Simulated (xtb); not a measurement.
# Run report: CH$_{6}$BNSi, geometry relaxation (part 2 of 2)

CH$_{6}$BNSi, SMILES B[SiH2]C=N; GFN2-xTB, ALPB solvent hexadecane (xtb 6.7.1). The input holds or restrains some coordinates. The starting geometry was optimised with GFN2-xTB.

Geometry of the input (Å):
```
B  -1.1934  1.1924  -0.7291
Si -0.4891  -0.5861  -0.3920
C  1.2729  -0.2927  0.3296
N  1.6521  -0.3546  1.5239
H  -0.9528  1.7649  -1.7212
H  -1.8148  1.7716  0.0768
H  -0.2298  -1.4854  -1.5290
H  -1.1495  -1.4299  0.6227
H  2.0571  -0.0292  -0.3793
H  0.9304  -0.6024  2.2006
```

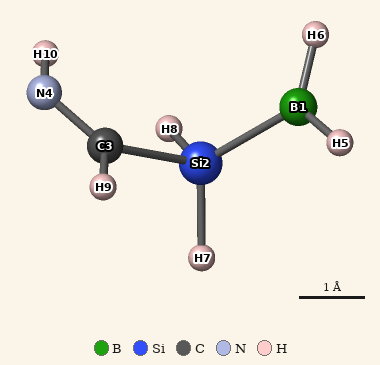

Figure 1. The geometry at step 3 of the log (ball-and-stick view, seen at a tilt; atoms are numbered from 1 in the order of the input).

The program's output, continued
```
------------------------------------------------------------------------
 total energy gain   :        -0.0001290 Eh       -0.0809 kcal/mol
 total RMSD          :         0.0051744 a0        0.0027 Å
 total power (kW/mol):        -0.0564480 (step)  -10.8373 (real)
------------------------------------------------------------------------

 FIRE (total)                  0 d,  0 h,  0 min,  0.031 sec
 setup                          ...        0 min,  0.000 sec (  0.349%)
 velocities                     ...        0 min,  0.000 sec (  0.032%)
 propagation                    ...        0 min,  0.000 sec (  0.035%)
 singlepoint calculation        ...        0 min,  0.030 sec ( 97.010%)
 log and printout               ...        0 min,  0.001 sec (  1.854%)
 preconditioner                 ...        0 min,  0.000 sec (  0.022%)
 model hessian                  ...        0 min,  0.000 sec (  0.003%)
 hessian update                 ...        0 min,  0.000 sec (  0.018%)

================
 final structure:
================
10 C
 B Si C N H
    1    1   -1.19378249822256E+00    1.19310229805746E+00   -7.29174359027069E-01
    2    2   -4.88629628889404E-01   -5.86158084685210E-01   -3.91707199984460E-01
    3    3    1.27874867761315E+00   -2.91850391778262E-01    3.30820359003461E-01
    4    4    1.64973642470848E+00   -3.55498645407521E-01    1.52659371413604E+00
    5    5   -9.52718042349271E-01    1.76504833320266E+00   -1.72145455447954E+00
    6    5   -1.81496671916785E+00    1.77168155447474E+00    7.68491392011485E-02
    7    5   -2.29728039024872E-01   -1.48571933096203E+00   -1.52922656519358E+00
    8    5   -1.14966795804367E+00   -1.43015485294238E+00    6.22882083920352E-01
    9    5    2.05437363022939E+00   -2.92536656613412E-02   -3.83346929573798E-01
   10    5    9.29724153146597E-01   -6.02497214298106E-01    2.20076431199744E+00

 Bond Distances (Angstroems)
 ---------------------------
B1-Si2=1.9434        B1-H5=1.1704         B1-H6=1.1706         Si2-B1=1.9434        Si2-C3=1.9319        Si2-H7=1.4732
Si2-H8=1.4760        C3-Si2=1.9319        C3-N4=1.2536         C3-H9=1.0865         N4-C3=1.2536         N4-H10=1.0168
H5-B1=1.1704         H6-B1=1.1706         H7-Si2=1.4732        H8-Si2=1.4760        H9-C3=1.0865         H10-N4=1.0168
 B  H  Rav=1.1705 sigma=0.0001  Rmin=1.1704  Rmax=1.1706     2
 C  H  Rav=1.0865 sigma=0.0000  Rmin=1.0865  Rmax=1.0865     1
 N  H  Rav=1.0168 sigma=0.0000  Rmin=1.0168  Rmax=1.0168     1
 N  C  Rav=1.2536 sigma=0.0000  Rmin=1.2536  Rmax=1.2536     1
 Si H  Rav=1.4746 sigma=0.0014  Rmin=1.4732  Rmax=1.4760     2
 Si B  Rav=1.9434 sigma=0.0000  Rmin=1.9434  Rmax=1.9434     1
 Si C  Rav=1.9319 sigma=0.0000  Rmin=1.9319  Rmax=1.9319     1

 selected bond angles (degree)
 --------------------
H5-B1-Si2=121.32               H6-B1-Si2=121.70               H6-B1-H5=116.84                C3-Si2-B1=104.92
H7-Si2-B1=119.26               H7-Si2-C3=102.77               H8-Si2-B1=118.71               H8-Si2-C3=103.87
H8-Si2-H7=105.09               N4-C3-Si2=128.30               H9-C3-Si2=116.36               H9-C3-N4=115.34
H10-N4-C3=115.80

 selected dihedral angles (degree)
 ---------------------------------
C3-Si2-B1-H5= 84.47           C3-Si2-B1-H6=268.79           H7-Si2-B1-H5=330.17           H7-Si2-B1-H6=154.49
H8-Si2-B1-H5=199.85           H8-Si2-B1-H6= 24.18           N4-C3-Si2-B1=102.18           N4-C3-Si2-H7=227.56
N4-C3-Si2-H8=336.88           H9-C3-Si2-B1=282.72           H9-C3-Si2-H7= 48.10           H9-C3-Si2-H8=157.43
H10-N4-C3-Si2=  0.65          H10-N4-C3-H9=180.11
           -------------------------------------------------
          |                Final Singlepoint                |
           -------------------------------------------------

          ...................................................
          :                      SETUP                      :
          :.................................................:
          :  # basis functions                  28          :
          :  # atomic orbitals                  27          :
          :  # shells                           15          :
          :  # electrons                        22          :
          :  max. iterations                   250          :
          :  Hamiltonian                  GFN2-xTB          :
          :  restarted?                      false          :
          :  GBSA solvation                   true          :
          :  PC potential                    false          :
          :  electronic temp.          300.0000000     K    :
          :  accuracy                    1.0000000          :
          :  -> integral cutoff          0.2500000E+02      :
          :  -> integral neglect         0.1000000E-07      :
          :  -> SCF convergence          0.1000000E-05 Eh   :
          :  -> wf. convergence          0.1000000E-03 e    :
          :  Broyden damping             0.4000000          :
          :  net charge                          0          :
          :  unpaired electrons                  0          :
          ...................................................

 iter      E             dE          RMSdq      gap      omega  full diag
   1    -11.1489542 -0.111490E+02  0.151E-04    1.68       0.0  T
   2    -11.1489542 -0.645262E-10  0.111E-04    1.68     286.2  T
   3    -11.1489542 -0.575771E-10  0.511E-05    1.68     618.3  T

   *** convergence criteria satisfied after 3 iterations ***

         #    Occupation            Energy/Eh            Energy/eV
      -------------------------------------------------------------
         1        2.0000           -0.7201358             -19.5959
       ...           ...                  ...                  ...
         5        2.0000           -0.4791252             -13.0377
         6        2.0000           -0.4665887             -12.6965
         7        2.0000           -0.4631413             -12.6027
         8        2.0000           -0.4481763             -12.1955
         9        2.0000           -0.4215999             -11.4723
        10        2.0000           -0.3942121             -10.7271
        11        2.0000           -0.3535708              -9.6212 (HOMO)
        12                         -0.2916798              -7.9370 (LUMO)
        13                         -0.2468849              -6.7181
        14                         -0.1706078              -4.6425
        15                         -0.1660794              -4.5193
        16                         -0.1351559              -3.6778
       ...                                ...                  ...
        27                          0.7212920              19.6274
      -------------------------------------------------------------
                  HL-Gap            0.0618910 Eh            1.6841 eV
             Fermi-level           -0.3226253 Eh           -8.7791 eV

 SCC (total)                   0 d,  0 h,  0 min,  0.006 sec
 SCC setup                      ...        0 min,  0.000 sec (  5.386%)
 Dispersion                     ...        0 min,  0.000 sec (  0.860%)
 classical contributions        ...        0 min,  0.000 sec (  0.328%)
 integral evaluation            ...        0 min,  0.001 sec ( 20.987%)
 iterations                     ...        0 min,  0.002 sec ( 29.740%)
 molecular gradient             ...        0 min,  0.002 sec ( 39.754%)
 printout                       ...        0 min,  0.000 sec (  2.623%)

         :::::::::::::::::::::::::::::::::::::::::::::::::::::
         ::                     SUMMARY                     ::
         :::::::::::::::::::::::::::::::::::::::::::::::::::::
         :: total energy             -11.006631948670 Eh    ::
         :: total w/o Gsasa/hb       -11.001981273956 Eh    ::
         :: gradient norm              0.005809444431 Eh/a0 ::
         :: HOMO-LUMO gap              1.684140710758 eV    ::
         ::.................................................::
         :: SCC energy               -11.148947627956 Eh    ::
         :: -> isotropic ES            0.034533649921 Eh    ::
         :: -> anisotropic ES          0.003120352322 Eh    ::
         :: -> anisotropic XC          0.009848413156 Eh    ::
         :: -> dispersion             -0.005225299700 Eh    ::
         :: -> Gsolv                  -0.005929598271 Eh    ::
         ::    -> Gelec               -0.001278923557 Eh    ::
         ::    -> Gsasa               -0.009047601793 Eh    ::
         ::    -> Ghb                  0.000000000000 Eh    ::
         ::    -> Gshift               0.004396927079 Eh    ::
         :: repulsion energy           0.141756161358 Eh    ::
         :: add. restraining           0.000559517928 Eh    ::
         :: total charge              -0.000000000000 e     ::
         :::::::::::::::::::::::::::::::::::::::::::::::::::::

           -------------------------------------------------
          |                Property Printout                |
           -------------------------------------------------

    * Orbital Energies and Occupations

         #    Occupation            Energy/Eh            Energy/eV
      -------------------------------------------------------------
         1        2.0000           -0.7201358             -19.5959
         2        2.0000           -0.6277390             -17.0816
         3        2.0000           -0.5575408             -15.1715
         4        2.0000           -0.5019580             -13.6590
         5        2.0000           -0.4791252             -13.0377
         6        2.0000           -0.4665887             -12.6965
         7        2.0000           -0.4631413             -12.6027
         8        2.0000           -0.4481763             -12.1955
         9        2.0000           -0.4215999             -11.4723
        10        2.0000           -0.3942121             -10.7271
        11        2.0000           -0.3535708              -9.6212 (HOMO)
        12                         -0.2916798              -7.9370 (LUMO)
        13                         -0.2468849              -6.7181
        14                         -0.1706078              -4.6425
        15                         -0.1660794              -4.5193
        16                         -0.1351559              -3.6778
        17                         -0.0728932              -1.9835
        18                         -0.0012676              -0.0345
        19                          0.1173320               3.1928
        20                          0.2188783               5.9560
        21                          0.3263315               8.8799
        22                          0.3496003               9.5131
       ...                                ...                  ...
        27                          0.7212920              19.6274
      -------------------------------------------------------------
                  HL-Gap            0.0618910 Eh            1.6841 eV
             Fermi-level           -0.3226253 Eh           -8.7791 eV

     #   Z          covCN         q      C6AA      α(0)
     1   5 B        2.819     0.173    18.655     7.215
     2  14 Si       3.646     0.377   100.630    19.235
     3   6 C        2.705    -0.022    28.539     8.744
     4   7 N        1.775    -0.305    28.719     7.936
     5   1 H        0.939    -0.090     5.231     3.576
     6   1 H        0.939    -0.089     5.197     3.564
     7   1 H        0.916    -0.106     5.766     3.756
     8   1 H        0.915    -0.109     5.904     3.801
     9   1 H        0.925     0.030     2.586     2.515
    10   1 H        0.860     0.142     1.460     1.893

 Mol. C6AA /au·bohr⁶  :       1374.040944
 Mol. C8AA /au·bohr⁸  :      42935.390648
 Mol. α(0) /au        :         62.233760

Wiberg/Mayer (AO) data.
largest (>0.10) Wiberg bond orders for each atom

 ---------------------------------------------------------------------------
     #   Z sym  total        # sym  WBO       # sym  WBO       # sym  WBO
 ---------------------------------------------------------------------------
     1   5 B    3.123 --     5 H    0.989     6 H    0.989     2 Si   0.933
     2  14 Si   3.598 --     1 B    0.933     8 H    0.892     7 H    0.889
                             3 C    0.816
     3   6 C    3.901 --     4 N    2.004     9 H    0.965     2 Si   0.816
     4   7 N    3.084 --     3 C    2.004    10 H    0.952
     5   1 H    0.992 --     1 B    0.989
     6   1 H    0.992 --     1 B    0.989
     7   1 H    0.989 --     2 Si   0.889
     8   1 H    0.988 --     2 Si   0.892
     9   1 H    0.999 --     3 C    0.965
    10   1 H    0.980 --     4 N    0.952
 ---------------------------------------------------------------------------

Topologies differ in total number of bonds
Writing topology from bond orders to xtbtopo.mol

MOs/occ written to file <molden.input>

molecular dipole:
                 x           y           z       tot (Debye)
 q only:       -0.626       0.018      -0.387
   full:       -0.833       0.264      -0.496       2.553
molecular quadrupole (traceless):
                xx          xy          yy          xz          yz          zz
 q only:       -0.986       1.025      -0.045      -2.053       0.195       1.031
  q+dip:       -2.863       0.581       0.363      -5.216      -0.672       2.500
   full:       -1.593       1.206       0.171      -3.794      -0.115       1.422

           -------------------------------------------------
          |                Geometry Summary                 |
           -------------------------------------------------

      molecular mass/u    :       70.9616104
   center of mass at/Å    :        0.1502847      -0.1699449       0.0807784
  moments of inertia/u·Å² :        0.4260503E+02   0.1496382E+03   0.1679149E+03
rotational constants/cm⁻¹ :        0.3956723E+00   0.1126560E+00   0.1003939E+00

 * 7 selected distances

     #   Z          #   Z                                           value/Å
     1   5 B        2  14 Si                                      1.9434230 (max)
     3   6 C        4   7 N                                       1.2536177
     1   5 B        5   1 H                                       1.1704079
     1   5 B        6   1 H                                       1.1705973
     2  14 Si       7   1 H                                       1.4731569
     2  14 Si       8   1 H                                       1.4760400
     3   6 C        9   1 H                                       1.0865479 (min)

 * 5 distinct bonds (by element types)

   Z      Z             #   av. dist./Å        max./Å        min./Å
   1 H    5 B           2     1.1705026     1.1705973     1.1704079
   1 H    6 C           1     1.0865479     1.0865479     1.0865479
   6 C    7 N           1     1.2536177     1.2536177     1.2536177
   1 H   14 Si          2     1.4745984     1.4760400     1.4731569
   5 B   14 Si          1     1.9434230     1.9434230     1.9434230

optimized geometry written to: xtbopt.gen

           -------------------------------------------------
          | TOTAL ENERGY              -11.006631948670 Eh   |
          | GRADIENT NORM               0.005809444431 Eh/α |
          | HOMO-LUMO GAP               1.684140710758 eV   |
           -------------------------------------------------

------------------------------------------------------------------------
------------------------------------------------------------------------
 total:
 *  cpu-time:     0 d,  0 h,  0 min,  0.060 sec
 * ratio c/w:     0.999 speedup
 SCF:
 *  cpu-time:     0 d,  0 h,  0 min,  0.008 sec
 * ratio c/w:     1.000 speedup
 ANC optimizer:
 *  cpu-time:     0 d,  0 h,  0 min,  0.039 sec
 * ratio c/w:     1.000 speedup
```

Standard error
```
normal termination of xtb
```

Trajectory as extended XYZ (Å, eV, eV/Å), 7 frames, from step=0 to step=6
```
10
Properties=species:S:1:pos:R:3 step=0 energy=-299.50220
B    -1.1934    1.1924   -0.7291
Si   -0.4891   -0.5861   -0.3920
C     1.2729   -0.2927    0.3296
N     1.6521   -0.3546    1.5239
H    -0.9528    1.7649   -1.7212
H    -1.8148    1.7716    0.0768
H    -0.2298   -1.4854   -1.5290
H    -1.1495   -1.4299    0.6227
H     2.0571   -0.0292   -0.3793
H     0.9304   -0.6024    2.2006
10
Properties=species:S:1:pos:R:3 step=1 energy=-299.50259
B    -1.1934    1.1925   -0.7291
Si   -0.4890   -0.5861   -0.3920
C     1.2734   -0.2927    0.3297
N     1.6518   -0.3547    1.5241
H    -0.9528    1.7649   -1.7213
H    -1.8148    1.7716    0.0768
H    -0.2298   -1.4854   -1.5290
H    -1.1495   -1.4299    0.6227
H     2.0569   -0.0292   -0.3796
H     0.9304   -0.6024    2.2006
10
Properties=species:S:1:pos:R:3 step=2 energy=-299.50312
B    -1.1935    1.1926   -0.7291
Si   -0.4890   -0.5861   -0.3919
C     1.2741   -0.2925    0.3299
N     1.6515   -0.3548    1.5244
H    -0.9528    1.7649   -1.7213
H    -1.8148    1.7716    0.0768
H    -0.2298   -1.4855   -1.5290
H    -1.1495   -1.4299    0.6227
H     2.0566   -0.0292   -0.3800
H     0.9303   -0.6024    2.2006
10
Properties=species:S:1:pos:R:3 step=3 energy=-299.50375
B    -1.1935    1.1927   -0.7291
Si   -0.4890   -0.5861   -0.3919
C     1.2750   -0.2924    0.3301
N     1.6511   -0.3549    1.5248
H    -0.9528    1.7649   -1.7213
H    -1.8149    1.7716    0.0768
H    -0.2298   -1.4855   -1.5291
H    -1.1496   -1.4300    0.6227
H     2.0561   -0.0292   -0.3806
H     0.9303   -0.6024    2.2006
10
Properties=species:S:1:pos:R:3 step=4 energy=-299.50441
B    -1.1936    1.1928   -0.7291
Si   -0.4889   -0.5862   -0.3919
C     1.2761   -0.2922    0.3303
N     1.6507   -0.3551    1.5253
H    -0.9528    1.7650   -1.7213
H    -1.8149    1.7716    0.0768
H    -0.2298   -1.4856   -1.5291
H    -1.1496   -1.4300    0.6228
H     2.0556   -0.0292   -0.3813
H     0.9302   -0.6024    2.2006
10
Properties=species:S:1:pos:R:3 step=5 energy=-299.50506
B    -1.1937    1.1929   -0.7291
Si   -0.4888   -0.5862   -0.3918
C     1.2773   -0.2921    0.3305
N     1.6502   -0.3553    1.5259
H    -0.9527    1.7650   -1.7214
H    -1.8149    1.7716    0.0768
H    -0.2298   -1.4856   -1.5292
H    -1.1496   -1.4301    0.6228
H     2.0551   -0.0293   -0.3822
H     0.9300   -0.6024    2.2007
10
Properties=species:S:1:pos:R:3 step=6 energy=-299.50571
B    -1.1938    1.1931   -0.7292
Si   -0.4886   -0.5862   -0.3917
C     1.2788   -0.2918    0.3308
N     1.6497   -0.3555    1.5266
H    -0.9527    1.7651   -1.7214
H    -1.8150    1.7717    0.0769
H    -0.2297   -1.4857   -1.5292
H    -1.1497   -1.4302    0.6229
H     2.0544   -0.0293   -0.3834
H     0.9297   -0.6025    2.2008
```

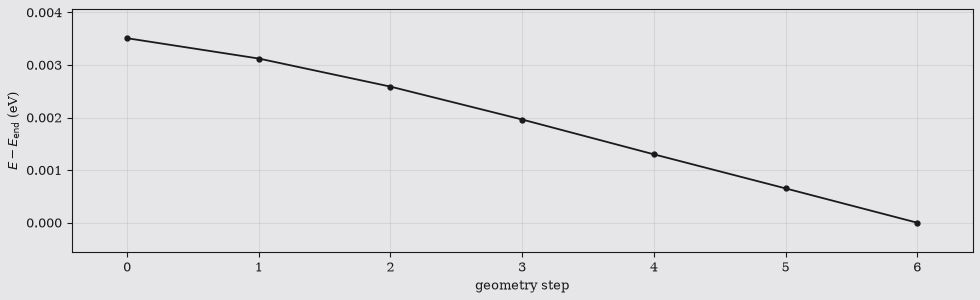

Figure 2. Progress of the restrained relaxation, step by step (steps are counted from 0). The largest move after the best rigid fit is that of C3, 0.006 Å. Largest moves by element: C 0.006 Å, H 0.005 Å, N 0.004 Å, B 0.001 Å, Si 0.001 Å. Among the contacts that change: Si2–C3 1.927 → 1.932 Å. After 6 geometry steps the energy has fallen by 0.004 eV. (Atoms are counted from 1 in the order of the input.)

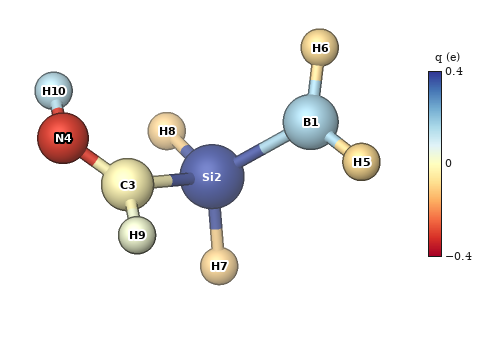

Figure 3. Mulliken charges, as the colour of each atom (ball-and-stick view, seen at a tilt; atoms are numbered from 1 in the order of the input). By element: B +0.17, Si +0.38, C −0.02, N −0.30 and H −0.11 to +0.14 e.

Summary

- outcome: converged under the restraints of the input
- electrons treated: 22
- total energy: −11.006632 hartree
- dispersion energy: −0.005225 hartree
- solvation energy: −0.005930 hartree
- basis functions: 28
- HOMO: −9.62 eV
- LUMO: −7.94 eV
- dipole moment: 2.55 D
- hardware: 1 thread of Intel Xeon @ 2.50GHz (Skylake/Cascade Lake), 64 GiB of memory available, shared host
- peak memory: 0.07 GiB

Notes

Settings noted for this run: method = gfn2-xtb; task = optimise; x = {"opt_engine": "inertial"}; geo = {"prev": 1}; partner = base; sm = ALPB; solvent = hexadecane; opt_level = sloppy; con = ["angle", [3, 2, 8], 121.4, 141.4, 7].
